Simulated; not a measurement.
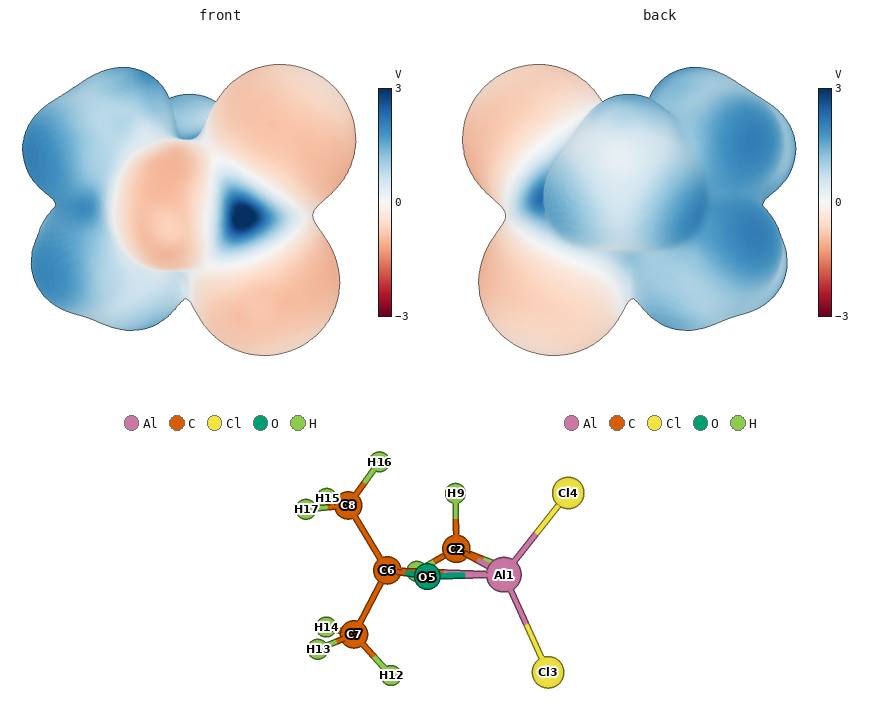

*C4H9AlCl2O. The electrostatic potential painted on the density surface at 0.004 e/bohr³, seen from the front and from behind; red is negative and blue positive. The bare structure is drawn below in the same view.*

A transition-state structure; geometry: PBE0-D4/def2-TZVP.

These are results of an electronic-structure code, RKS PBE0-D4/def2-TZVPP, not measurements.

The calculation's input:

```
crystal:
  periodic: [false, false, false]
  atoms:
    - {symbol: Al, position_ang: [-1.760043, 0.462865, -0.520763]}
    - {symbol: C, position_ang: [-0.703403, -1.287394, -0.236376]}
    - {symbol: Cl, position_ang: [-2.060311, 0.781654, -2.584844]}
    - {symbol: Cl, position_ang: [-3.460573, 0.350637, 0.708937]}
    - {symbol: O, position_ang: [-0.488186, 1.526299, 0.138813]}
    - {symbol: C, position_ang: [0.403307, 0.576102, 0.213878]}
    - {symbol: C, position_ang: [1.431878, 0.543610, -0.873434]}
    - {symbol: C, position_ang: [0.826458, 0.150174, 1.580735]}
    - {symbol: H, position_ang: [-0.950547, -1.695863, 0.743558]}
    - {symbol: H, position_ang: [0.253147, -1.676049, -0.573761]}
    - {symbol: H, position_ang: [-1.427498, -1.695404, -0.967102]}
    - {symbol: H, position_ang: [0.966172, 0.620339, -1.855824]}
    - {symbol: H, position_ang: [2.049106, 1.438147, -0.728512]}
    - {symbol: H, position_ang: [2.073537, -0.334533, -0.819895]}
    - {symbol: H, position_ang: [1.360941, -0.798308, 1.575402]}
    - {symbol: H, position_ang: [-0.024731, 0.110334, 2.258145]}
    - {symbol: H, position_ang: [1.510845, 0.927492, 1.941144]}
basis:
  gaussian: {orbitals: def2-TZVPP}
hamiltonian: {xc: pbe0, dispersion: d4}
output: {orbitals: {seedname: orbitals}}
```

Run with:

```sh
dft run in.yaml --threads 4 --pin off --events-out ev --progress --plain --max-ram 63488MiB --backend cuda --devices 0, --max-vram 37GiB
```

Question: Which sites attract a positive test charge, and which a negative one?

Answer: A positive charge is drawn to the negative regions and a negative charge to the positive ones. The most negative region (about −1.0 V, or −23 kcal/mol for a unit charge) lies over Cl3, Cl4 and O5, the most positive (about +2.5 V, or +58 kcal/mol for a unit charge) over Al1.

The PBE0-D4/def2-TZVPP run behind this (17 atoms in its input) took 3.6 s of wall time on one NVIDIA H100 GPU, with 4 threads of AMD EPYC 7R13. The host and GPU were shared, and the program was a development build.
